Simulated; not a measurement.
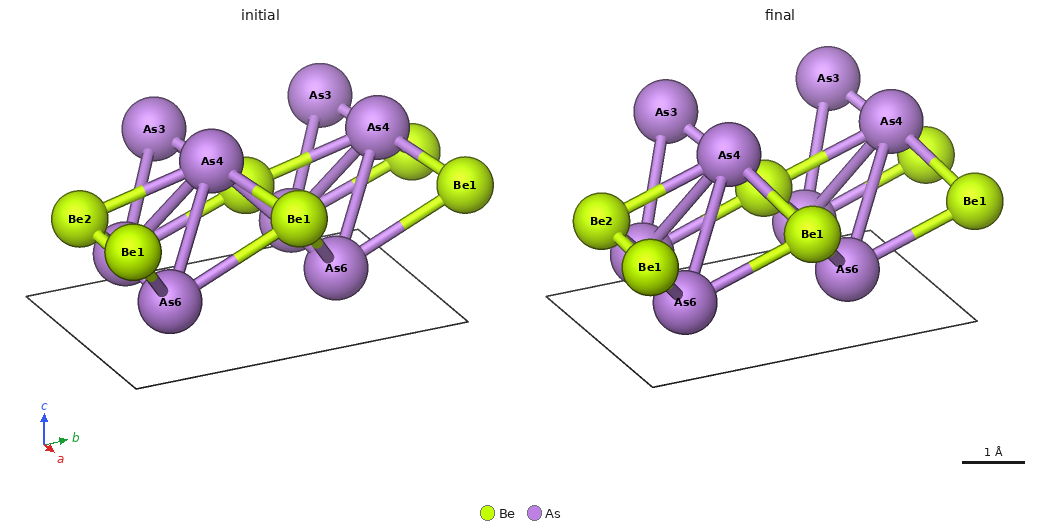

The structure of a free-standing layer of BeAs₂ (a generated structure, set up in P1) (coarse preliminary run) before (left) and after (right) a relaxation, at one scale.

The picture is a ball-and-stick view of the 1 × 2 repeat of the cell, outlined in the plane, without the vacuum, seen slightly off an axis.

All numbers below come from DFT PBE, scalar-relativistic, plane waves, PAW. (plane-wave cutoff 420 eV; k-point mesh 8 × 8 × 1; occupations gaussian; smearing width 0.2 eV; no spin polarisation; cell and atoms relaxed; force threshold 0.025 eV/Å; at most 60 steps)

Describe what moved and what it gained.

Answer. The run was cut off at its time limit before the relaxation converged, so the last structure is only a point on the way. The energy falls by 0.660 eV per cell of the calculation in 2 geometry steps. The largest force component goes from 1.5 to 0.43 eV/Å. The atom that moves furthest relative to the cell and the layer's centre is an As atom (0.31 Å at 17° to the normal (+c side)). By element the largest moves are As 0.31 Å, Be 0.27 Å. In the plane the drawn cell goes a 7.377 → 7.245 Å (−1.8 %), b 7.500 → 7.358 Å (−1.9 %). Near-neighbour distances that change, for instance: As–Be 2.667 → 2.354 Å, As–As 2.792 → 3.075 Å, As–Be 2.494 → 2.271 Å, As–As 2.849 → 3.061 Å. Bond angles that change, for instance: Be–As–As 133.2° → 109.9°, As–Be–As 160.4° → 178.0°, As–Be–As 116.1° → 100.3°. The run took 6.5 min on 1 thread of Arm Neoverse V1, with other jobs on the host, peak memory 1.1 GiB.
